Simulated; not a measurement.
# AlGa₃As₄: crystal structure

AlGa₃As₄ in the cubic space group P4̄3m; a = 5.668 Å. Cell and atoms were relaxed with r²SCAN.

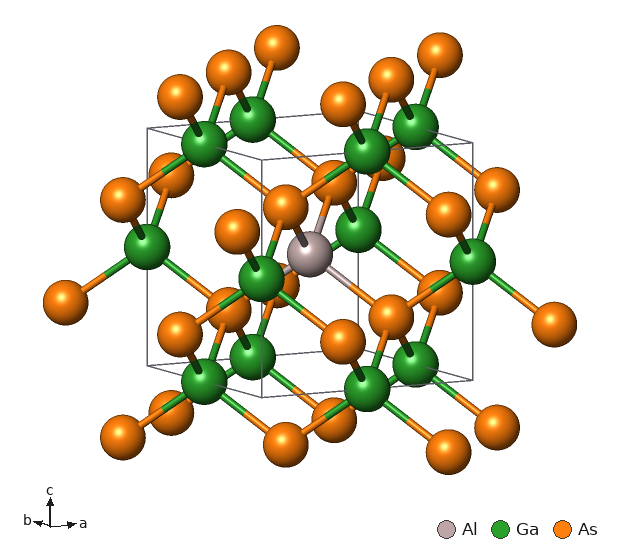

The frame is the conventional cell. Atoms beyond the cell are drawn where they complete the neighbours of those inside.

Around each Al lie four As, at the corners of a regular tetrahedron, 2.45 Å away. Each Ga has four As neighbours, 2.46 Å away, at the corners of a regular tetrahedron. No two AlAs₄ tetrahedra have an atom in common. The GaAs₄ tetrahedra share corners with one another. Each As is bound to one Al and three Ga. Taken together, the bonds run through the whole crystal in three dimensions.

The conventional cell holds 1 formula unit in 182.1 Å³, which makes a density of 4.89 g/cm³. This arrangement was built for the calculation; it isn't taken from a measured crystal.

Cost of the run (cell relaxation, r2SCAN, AlGa3As4, 8 atoms, k-mesh 4×4×4, cutoff 500 eV): 42 s of wall time on 4 threads of Intel Xeon at 2.50GHz (Skylake/Cascade Lake), shared host.
